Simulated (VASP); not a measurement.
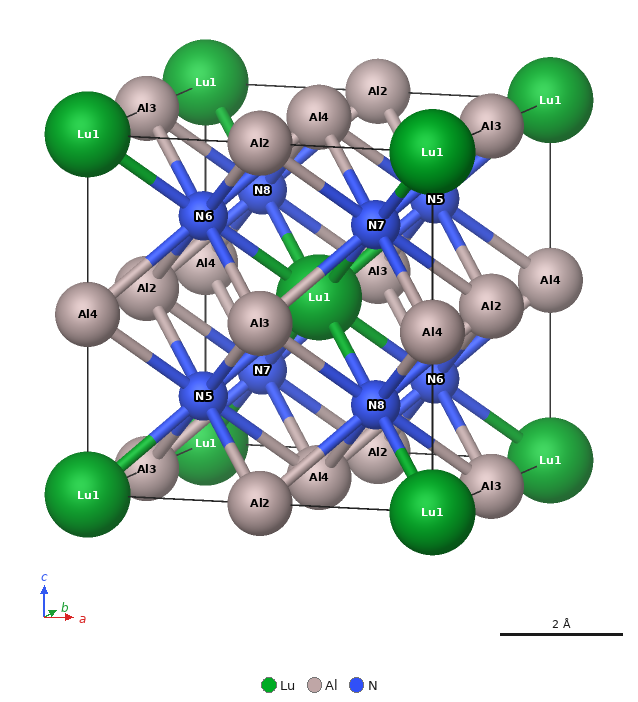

**Figure 1.** The starting structure (ball-and-stick view of the cell 2 times as large as that of the calculation, set on its symmetry axes, seen slightly off an axis; atoms are numbered from 1 in the order of the input). Near neighbours in the crystal (not all of them lie inside the picture): Lu has 8 N at 2.59 Å; Al has 8 N at 2.59 Å; N has 6 Al at 2.59 Å and 2 Lu at 2.59 Å.

# Geometry relaxation, with input and output: LuAl$_{3}$N$_{4}$ (part 1 of 7)

System: LuAl$_{3}$N$_{4}$ (Im-3m, 8 atoms in the cell).
Method: Kohn-Sham DFT of a periodic cell, PBE, VASP PAW PBE potentials, recommended, no spin polarisation (VASP 6.6.1).

The structure was built on a prototype by a generator; it need not be a known phase.

## INCAR
```
SYSTEM = LuAl3N4
ALGO = Fast
EDIFF = 1E-4
EDIFFG = -0.08
ENCUT = 520
GGA = PE
IBRION = 2
ISIF = 3
ISMEAR = 0
LASPH = .True.
LCHARG = .False.
LREAL = .False.
LWAVE = .False.
NELM = 60
NSW = 24
PREC = Normal
SIGMA = 0.15
```

## KPOINTS
```
k-points
0
Gamma
  3 3 3
  0 0 0
```

## POSCAR
```
LuAl3N4
1.0
   -2.9921160500      2.9921160500      2.9921160500
    2.9921160500     -2.9921160500      2.9921160500
    2.9921160500      2.9921160500     -2.9921160500
Lu Al N
1 3 4
Direct
    0.0000000000      0.0000000000      0.0000000000
    0.0000000000      0.5000000000      0.5000000000
    0.5000000000      0.0000000000      0.5000000000
    0.5000000000      0.5000000000      0.0000000000
    0.5000000000      0.5000000000      0.5000000000
    0.0000000000      0.0000000000      0.5000000000
    0.0000000000      0.5000000000      0.0000000000
    0.5000000000      0.0000000000      0.0000000000
```

Machine: 1 thread of Intel Xeon (Sapphire Rapids), 360 GiB of memory available, shared host.

Run as:
```bash
cat potpaw_PBE.64/Lu/POTCAR potpaw_PBE.64/Al/POTCAR potpaw_PBE.64/N/POTCAR > POTCAR
mpirun -np 1 vasp_std > vasp.out
```

## OSZICAR
```
N       E                     dE             d eps       ncg     rms          rms(c)
DAV:   1     0.358809296318E+03    0.35881E+03   -0.23241E+04   368   0.440E+03
DAV:   2     0.406324622779E+01   -0.35475E+03   -0.34269E+03   344   0.701E+02
DAV:   3    -0.487657974856E+02   -0.52829E+02   -0.52094E+02   320   0.142E+02
DAV:   4    -0.522795161728E+02   -0.35137E+01   -0.35005E+01   352   0.383E+01
DAV:   5    -0.524158986894E+02   -0.13638E+00   -0.13633E+00   400   0.611E+00    0.151E+01
RMM:   6    -0.460000738854E+02    0.64158E+01   -0.38449E+01   344   0.238E+01    0.797E+00
RMM:   7    -0.455091539785E+02    0.49092E+00   -0.33705E+00   329   0.130E+01    0.368E+00
RMM:   8    -0.454620392548E+02    0.47115E-01   -0.12538E+00   341   0.571E+00    0.941E-01
RMM:   9    -0.454762892106E+02   -0.14250E-01   -0.42291E-01   390   0.305E+00    0.427E-01
RMM:  10    -0.454831865359E+02   -0.68973E-02   -0.10102E-01   398   0.126E+00    0.229E-01
RMM:  11    -0.454872680879E+02   -0.40816E-02   -0.43150E-02   403   0.730E-01    0.229E-01
RMM:  12    -0.454894023988E+02   -0.21343E-02   -0.24293E-02   327   0.477E-01    0.246E-01
RMM:  13    -0.454961375889E+02   -0.67352E-02   -0.37770E-02   403   0.797E-01    0.787E-01
RMM:  14    -0.454941766122E+02    0.19610E-02   -0.50980E-02   426   0.159E+00    0.902E-01
RMM:  15    -0.454911729311E+02    0.30037E-02   -0.11476E-02   372   0.832E-01    0.121E-01
RMM:  16    -0.454919092804E+02   -0.73635E-03   -0.86996E-03   325   0.373E-01    0.119E-01
RMM:  17    -0.454921459384E+02   -0.23666E-03   -0.31127E-03   255   0.243E-01    0.248E-02
RMM:  18    -0.454922941215E+02   -0.14818E-03   -0.17774E-03   233   0.193E-01    0.252E-02
RMM:  19    -0.454924136634E+02   -0.11954E-03   -0.14217E-03   211   0.156E-01    0.111E-02
RMM:  20    -0.454924590898E+02   -0.45426E-04   -0.63176E-04   200   0.144E-01
   1 F= -.45492459E+02 E0= -.45451287E+02  d E =-.454925E+02
       N       E                     dE             d eps       ncg     rms          rms(c)
DAV:   1    -0.382038911477E+03   -0.33655E+03   -0.27812E+03   416   0.660E+02    0.145E+02
RMM:   2     0.145884028133E+04    0.18409E+04   -0.26712E+02   344   0.152E+03    0.831E+01
RMM:   3     0.245461867368E+04    0.99578E+03    0.51281E+02   459   0.359E+02    0.625E+01
RMM:   4     0.256121361642E+04    0.10659E+03    0.42506E+02   472   0.316E+02    0.175E+01
RMM:   5     0.256225719303E+04    0.10436E+01   -0.11810E+02   476   0.251E+02    0.318E+01
RMM:   6     0.252424322941E+04   -0.38014E+02   -0.25752E+02   478   0.239E+02    0.516E+01
RMM:   7     0.248686635157E+04   -0.37377E+02   -0.43103E+02   486   0.234E+02    0.560E+01
RMM:   8     0.246400729386E+04   -0.22859E+02   -0.36018E+02   464   0.225E+02    0.774E+01
RMM:   9     0.245427612855E+04   -0.97312E+01   -0.99416E+01   468   0.208E+02    0.946E+01
RMM:  10     0.246104889924E+04    0.67728E+01   -0.95242E+01   473   0.200E+02    0.838E+01
RMM:  11     0.245525501990E+04   -0.57939E+01   -0.12525E+02   467   0.195E+02    0.802E+01
RMM:  12     0.244327391758E+04   -0.11981E+02   -0.12075E+02   470   0.191E+02    0.851E+01
RMM:  13     0.244164581270E+04   -0.16281E+01   -0.14933E+02   466   0.195E+02    0.631E+01
RMM:  14     0.243170517871E+04   -0.99406E+01   -0.11531E+02   470   0.184E+02    0.626E+01
RMM:  15     0.242123217364E+04   -0.10473E+02   -0.11695E+02   469   0.180E+02    0.657E+01
RMM:  16     0.240725693814E+04   -0.13975E+02   -0.14046E+02   470   0.177E+02    0.715E+01
RMM:  17     0.239285777845E+04   -0.14399E+02   -0.14406E+02   470   0.175E+02    0.741E+01
RMM:  18     0.237760102223E+04   -0.15257E+02   -0.15056E+02   460   0.174E+02    0.806E+01
RMM:  19     0.236537857063E+04   -0.12222E+02   -0.12685E+02   455   0.172E+02    0.847E+01
RMM:  20     0.235205004701E+04   -0.13329E+02   -0.12518E+02   469   0.171E+02    0.905E+01
RMM:  21     0.234523314198E+04   -0.68169E+01   -0.63210E+01   470   0.170E+02    0.934E+01
RMM:  22     0.234068712832E+04   -0.45460E+01   -0.70345E+01   469   0.168E+02    0.907E+01
RMM:  23     0.233452292786E+04   -0.61642E+01   -0.71085E+01   471   0.165E+02    0.914E+01
RMM:  24     0.233271474118E+04   -0.18082E+01   -0.50511E+01   468   0.164E+02    0.878E+01
RMM:  25     0.232986130628E+04   -0.28534E+01   -0.61785E+01   469   0.161E+02    0.840E+01
RMM:  26     0.232611140190E+04   -0.37499E+01   -0.56456E+01   473   0.158E+02    0.832E+01
RMM:  27     0.232269326967E+04   -0.34181E+01   -0.32445E+01   464   0.156E+02    0.835E+01
RMM:  28     0.231979685528E+04   -0.28964E+01   -0.34450E+01   470   0.155E+02    0.827E+01
RMM:  29     0.231785812634E+04   -0.19387E+01   -0.24056E+01   439   0.153E+02    0.827E+01
RMM:  30     0.231604453258E+04   -0.18136E+01   -0.28647E+01   452   0.152E+02    0.818E+01
RMM:  31     0.231376149274E+04   -0.22830E+01   -0.25980E+01   471   0.151E+02    0.816E+01
RMM:  32     0.231109781327E+04   -0.26637E+01   -0.21674E+01   466   0.150E+02    0.824E+01
RMM:  33     0.231028926548E+04   -0.80855E+00   -0.17072E+01   471   0.148E+02    0.820E+01
RMM:  34     0.230846619946E+04   -0.18231E+01   -0.17885E+01   432   0.148E+02    0.823E+01
RMM:  35     0.230636190913E+04   -0.21043E+01   -0.27074E+01   446   0.146E+02    0.821E+01
RMM:  36     0.230537976201E+04   -0.98215E+00   -0.74073E+00   455   0.146E+02    0.827E+01
RMM:  37     0.230268227291E+04   -0.26975E+01   -0.25749E+01   432   0.145E+02    0.831E+01
RMM:  38     0.230199931664E+04   -0.68296E+00   -0.19648E+01   450   0.144E+02    0.824E+01
RMM:  39     0.230587210351E+04    0.38728E+01   -0.17341E+01   467   0.141E+02    0.772E+01
RMM:  40     0.230901421338E+04    0.31421E+01   -0.29281E+01   472   0.137E+02    0.718E+01
RMM:  41     0.231429347640E+04    0.52793E+01   -0.21456E+01   469   0.134E+02    0.633E+01
RMM:  42     0.231795682190E+04    0.36633E+01   -0.27502E+01   471   0.129E+02    0.553E+01
RMM:  43     0.231956901809E+04    0.16122E+01   -0.30237E+01   473   0.126E+02    0.480E+01
RMM:  44     0.232060152923E+04    0.10325E+01   -0.32680E+01   469   0.123E+02    0.415E+01
RMM:  45     0.232040528850E+04   -0.19624E+00   -0.36518E+01   472   0.120E+02    0.356E+01
RMM:  46     0.232029110568E+04   -0.11418E+00   -0.30361E+01   471   0.118E+02    0.307E+01
RMM:  47     0.232024229954E+04   -0.48806E-01   -0.50139E+01   474   0.117E+02    0.215E+01
RMM:  48     0.231944595651E+04   -0.79634E+00   -0.22578E+01   472   0.113E+02    0.197E+01
RMM:  49     0.231789444258E+04   -0.15515E+01   -0.29719E+01   472   0.111E+02    0.172E+01
RMM:  50     0.231711937278E+04   -0.77507E+00   -0.30263E+00   470   0.109E+02    0.207E+01
RMM:  51     0.231529146563E+04   -0.18279E+01   -0.22171E+01   468   0.109E+02    0.193E+01
RMM:  52     0.231440145400E+04   -0.89001E+00    0.18733E+00   460   0.109E+02    0.230E+01
RMM:  53     0.231297932601E+04   -0.14221E+01   -0.11910E+01   462   0.109E+02    0.239E+01
RMM:  54     0.231152359751E+04   -0.14557E+01   -0.16648E+01   454   0.108E+02    0.254E+01
RMM:  55     0.230957376109E+04   -0.19498E+01   -0.21106E+01   461   0.108E+02    0.254E+01
RMM:  56     0.230864929763E+04   -0.92446E+00   -0.10886E+01   463   0.107E+02    0.272E+01
RMM:  57     0.230657974130E+04   -0.20696E+01   -0.20067E+01   460   0.107E+02    0.284E+01
RMM:  58     0.230552307326E+04   -0.10567E+01   -0.11341E+01   468   0.106E+02    0.297E+01
RMM:  59     0.230425336812E+04   -0.12697E+01   -0.14269E+01   460   0.106E+02    0.304E+01
RMM:  60     0.230316125343E+04   -0.10921E+01   -0.96974E+00   466   0.106E+02
   2 F= 0.23031613E+04 E0= 0.23031685E+04  d E =0.234865E+04
       N       E                     dE             d eps       ncg     rms          rms(c)
DAV:   1    -0.410592402784E+04   -0.64102E+04   -0.56967E+04   456   0.104E+04    0.372E+02
RMM:   2    -0.635119835252E+03    0.34708E+04   -0.24319E+03   435   0.426E+02    0.163E+02
RMM:   3     0.433310885657E+03    0.10684E+04   -0.10277E+03   441   0.260E+02    0.111E+02
RMM:   4     0.688623525675E+03    0.25531E+03   -0.48691E+02   470   0.453E+02    0.152E+02
RMM:   5     0.754656843982E+03    0.66033E+02    0.48033E+02   474   0.327E+02    0.143E+02
RMM:   6     0.765990057985E+03    0.11333E+02    0.19210E+02   472   0.329E+02    0.136E+02
RMM:   7     0.615680789797E+03   -0.15031E+03    0.23013E+01   474   0.467E+02    0.141E+02
RMM:   8     0.487792644742E+03   -0.12789E+03    0.10648E+02   471   0.638E+02    0.804E+01
RMM:   9     0.819413323179E+03    0.33162E+03    0.91537E+02   466   0.506E+02    0.105E+02
RMM:  10     0.842255842605E+03    0.22843E+02    0.14051E+02   472   0.609E+02    0.229E+02
RMM:  11     0.857542685907E+03    0.15287E+02    0.14673E+02   466   0.602E+02    0.327E+02
RMM:  12     0.829276939629E+03   -0.28266E+02   -0.58235E+02   464   0.445E+02    0.311E+02
RMM:  13     0.824998199581E+03   -0.42787E+01   -0.42611E+02   466   0.288E+02    0.302E+02
RMM:  14     0.788286559894E+03   -0.36712E+02   -0.32532E+02   466   0.252E+02    0.277E+02
RMM:  15     0.868915729206E+03    0.80629E+02   -0.21294E+02   457   0.263E+02    0.257E+02
RMM:  16     0.744437720277E+03   -0.12448E+03   -0.46822E+00   459   0.338E+02    0.194E+02
RMM:  17     0.790037872355E+03    0.45600E+02   -0.75904E+01   456   0.242E+02    0.238E+02
RMM:  18     0.807824800034E+03    0.17787E+02   -0.15602E+02   455   0.193E+02    0.246E+02
RMM:  19     0.749950038433E+03   -0.57875E+02   -0.16477E+02   460   0.188E+02    0.241E+02
RMM:  20     0.791696933769E+03    0.41747E+02   -0.98394E+01   464   0.175E+02    0.239E+02
RMM:  21     0.733458286940E+03   -0.58239E+02   -0.10103E+02   461   0.188E+02    0.234E+02
RMM:  22     0.888656311798E+03    0.15520E+03   -0.14082E+02   452   0.335E+02    0.202E+02
RMM:  23     0.914274345564E+03    0.25618E+02   -0.12916E+01   449   0.153E+02    0.195E+02
RMM:  24     0.961446601695E+03    0.47172E+02   -0.24960E+01   457   0.169E+02    0.184E+02
RMM:  25     0.850637852796E+03   -0.11081E+03   -0.97368E+01   453   0.211E+02    0.197E+02
RMM:  26     0.102917056265E+04    0.17853E+03    0.73294E+01   447   0.283E+02    0.247E+02
RMM:  27     0.102294560082E+04   -0.62250E+01   -0.43714E+00   452   0.139E+02    0.258E+02
RMM:  28     0.102726498270E+04    0.43194E+01    0.18502E+01   465   0.120E+02    0.257E+02
RMM:  29     0.101073429758E+04   -0.16531E+02    0.20036E+01   455   0.121E+02    0.246E+02
RMM:  30     0.103537615523E+04    0.24642E+02   -0.87228E+00   459   0.125E+02    0.252E+02
RMM:  31     0.943180727348E+03   -0.92195E+02   -0.15031E+02   453   0.171E+02    0.258E+02
RMM:  32     0.909657642109E+03   -0.33523E+02    0.49358E+01   451   0.144E+02    0.255E+02
RMM:  33     0.103652474096E+04    0.12687E+03    0.11040E+02   447   0.212E+02    0.261E+02
RMM:  34     0.105805587995E+04    0.21531E+02   -0.12870E+01   455   0.138E+02    0.260E+02
RMM:  35     0.102305995926E+04   -0.34996E+02   -0.17399E+01   456   0.129E+02    0.266E+02
RMM:  36     0.100407455057E+04   -0.18985E+02    0.10781E+01   457   0.119E+02    0.240E+02
RMM:  37     0.999353594463E+03   -0.47210E+01   -0.17385E+01   460   0.105E+02    0.255E+02
RMM:  38     0.996328685897E+03   -0.30249E+01   -0.51432E+00   457   0.102E+02    0.247E+02
RMM:  39     0.103406746790E+04    0.37739E+02    0.69363E+00   451   0.113E+02    0.259E+02
RMM:  40     0.106074483380E+04    0.26677E+02   -0.77439E+00   451   0.108E+02    0.248E+02
RMM:  41     0.105072493008E+04   -0.10020E+02   -0.33947E+01   453   0.101E+02    0.243E+02
RMM:  42     0.125526432996E+04    0.20454E+03   -0.10278E+02   453   0.324E+02    0.224E+02
RMM:  43     0.136888212031E+04    0.11362E+03   -0.60922E+01   456   0.214E+02    0.222E+02
RMM:  44     0.151732912121E+04    0.14845E+03   -0.17857E+02   450   0.176E+02    0.229E+02
RMM:  45     0.159273692193E+04    0.75408E+02   -0.18757E+02   448   0.150E+02    0.267E+02
RMM:  46     0.162179853838E+04    0.29062E+02   -0.17696E+02   456   0.120E+02    0.280E+02
RMM:  47     0.166854628916E+04    0.46748E+02   -0.39293E+02   460   0.132E+02    0.248E+02
RMM:  48     0.166963498408E+04    0.10887E+01   -0.42194E+02   456   0.127E+02    0.249E+02
RMM:  49     0.163023239710E+04   -0.39403E+02   -0.38052E+02   444   0.111E+02    0.254E+02
RMM:  50     0.158512927828E+04   -0.45103E+02   -0.19229E+02   440   0.101E+02    0.267E+02
RMM:  51     0.153637598713E+04   -0.48753E+02   -0.36841E+01   439   0.967E+01    0.281E+02
RMM:  52     0.149967203329E+04   -0.36704E+02   -0.38050E+01   448   0.960E+01    0.277E+02
RMM:  53     0.146246126039E+04   -0.37211E+02   -0.34865E+01   437   0.921E+01    0.300E+02
RMM:  54     0.146474473229E+04    0.22835E+01   -0.34268E+01   443   0.866E+01    0.320E+02
RMM:  55     0.146364640320E+04   -0.10983E+01   -0.94251E-01   426   0.829E+01    0.321E+02
RMM:  56     0.155437016592E+04    0.90724E+02   -0.72709E+01   447   0.971E+01    0.294E+02
RMM:  57     0.168135802753E+04    0.12699E+03   -0.64374E+02   464   0.168E+02    0.253E+02
RMM:  58     0.168765494099E+04    0.62969E+01   -0.28996E+02   464   0.134E+02    0.233E+02
RMM:  59     0.166554586536E+04   -0.22109E+02   -0.25278E+02   462   0.112E+02    0.196E+02
RMM:  60     0.165059521482E+04   -0.14951E+02   -0.12152E+02   452   0.104E+02
   3 F= 0.16505952E+04 E0= 0.16506024E+04  d E =0.169609E+04
       N       E                     dE             d eps       ncg     rms          rms(c)
DAV:   1    -0.591285332475E+03   -0.22568E+04   -0.19790E+04   448   0.126E+03    0.270E+02
RMM:   2     0.269173524123E+03    0.86046E+03   -0.13935E+03   437   0.584E+02    0.222E+02
RMM:   3     0.424783993743E+03    0.15561E+03   -0.84422E+02   446   0.315E+02    0.111E+02
RMM:   4     0.436988722632E+03    0.12205E+02   -0.86812E+01   451   0.201E+02    0.136E+02
RMM:   5     0.433207332975E+03   -0.37814E+01   -0.62385E+01   457   0.135E+02    0.407E+01
RMM:   6     0.427564080057E+03   -0.56433E+01   -0.71758E+01   464   0.111E+02    0.652E+01
RMM:   7     0.414696243869E+03   -0.12868E+02   -0.99941E+01   466   0.102E+02    0.118E+02
RMM:   8     0.413280030958E+03   -0.14162E+01   -0.80019E+01   459   0.869E+01    0.199E+01
RMM:   9     0.408672740283E+03   -0.46073E+01   -0.57300E+01   465   0.748E+01    0.127E+01
RMM:  10     0.402462758653E+03   -0.62100E+01   -0.57408E+01   466   0.693E+01    0.657E+01
RMM:  11     0.398708381475E+03   -0.37544E+01   -0.33961E+01   467   0.659E+01    0.211E+01
RMM:  12     0.394333255789E+03   -0.43751E+01   -0.43643E+01   467   0.622E+01    0.289E+01
RMM:  13     0.392717105247E+03   -0.16162E+01   -0.34098E+01   464   0.591E+01    0.572E+01
RMM:  14     0.389508231743E+03   -0.32089E+01   -0.35908E+01   465   0.558E+01    0.295E+01
RMM:  15     0.386389033046E+03   -0.31192E+01   -0.34130E+01   468   0.533E+01    0.873E+01
RMM:  16     0.384242036525E+03   -0.21470E+01   -0.27140E+01   465   0.508E+01    0.826E+01
RMM:  17     0.382878429552E+03   -0.13636E+01   -0.21965E+01   465   0.492E+01    0.110E+02
RMM:  18     0.381426300408E+03   -0.14521E+01   -0.20553E+01   467   0.475E+01    0.105E+02
RMM:  19     0.379437968558E+03   -0.19883E+01   -0.20365E+01   465   0.463E+01    0.126E+02
RMM:  20     0.378249071931E+03   -0.11889E+01   -0.16993E+01   462   0.451E+01    0.137E+02
RMM:  21     0.376693585302E+03   -0.15555E+01   -0.19396E+01   464   0.440E+01    0.146E+02
RMM:  22     0.376075018250E+03   -0.61857E+00   -0.14950E+01   465   0.429E+01    0.151E+02
RMM:  23     0.374495157673E+03   -0.15799E+01   -0.16754E+01   466   0.419E+01    0.158E+02
RMM:  24     0.374437976799E+03   -0.57181E-01   -0.12476E+01   465   0.410E+01    0.161E+02
RMM:  25     0.374654820851E+03    0.21684E+00   -0.15067E+01   463   0.402E+01    0.125E+02
RMM:  26     0.374269206431E+03   -0.38561E+00   -0.13993E+01   464   0.392E+01    0.107E+02
RMM:  27     0.373905214971E+03   -0.36399E+00   -0.12967E+01   465   0.385E+01    0.926E+01
RMM:  28     0.373242511649E+03   -0.66270E+00   -0.11967E+01   466   0.377E+01    0.941E+01
RMM:  29     0.372488539313E+03   -0.75397E+00   -0.10430E+01   465   0.370E+01    0.973E+01
RMM:  30     0.372406284011E+03   -0.82255E-01   -0.11159E+01   463   0.366E+01    0.100E+02
RMM:  31     0.371644517119E+03   -0.76177E+00   -0.90479E+00   465   0.358E+01    0.105E+02
RMM:  32     0.371031626927E+03   -0.61289E+00   -0.90619E+00   464   0.352E+01    0.109E+02
RMM:  33     0.370276791194E+03   -0.75484E+00   -0.88559E+00   461   0.346E+01    0.112E+02
RMM:  34     0.369989805378E+03   -0.28699E+00   -0.96813E+00   462   0.341E+01    0.113E+02
RMM:  35     0.369561116738E+03   -0.42869E+00   -0.93258E+00   461   0.335E+01    0.113E+02
RMM:  36     0.368509736041E+03   -0.10514E+01   -0.52335E+00   462   0.329E+01    0.115E+02
RMM:  37     0.368808007805E+03    0.29827E+00   -0.32216E+00   460   0.324E+01    0.114E+02
RMM:  38     0.369714042512E+03    0.90603E+00   -0.49541E+00   460   0.323E+01    0.117E+02
RMM:  39     0.369323294835E+03   -0.39075E+00   -0.42237E+00   463   0.316E+01    0.122E+02
RMM:  40     0.370010696359E+03    0.68740E+00   -0.12425E+01   461   0.316E+01    0.124E+02
RMM:  41     0.370258743755E+03    0.24805E+00   -0.60256E+01   468   0.376E+01    0.128E+02
RMM:  42     0.369429352513E+03   -0.82939E+00   -0.72646E+00   461   0.308E+01    0.135E+02
RMM:  43     0.367616155719E+03   -0.18132E+01   -0.32398E+01   460   0.318E+01    0.140E+02
RMM:  44     0.366508431995E+03   -0.11077E+01   -0.14868E+01   461   0.301E+01    0.146E+02
RMM:  45     0.365522805895E+03   -0.98563E+00   -0.12568E+01   460   0.296E+01    0.146E+02
```

Run time: the PBE cell relaxation behind this (8 atoms in its input) took 19 min of wall time on one MPI rank of Intel Xeon Platinum 8488C (Sapphire Rapids). The machine was shared, so the time is rough.
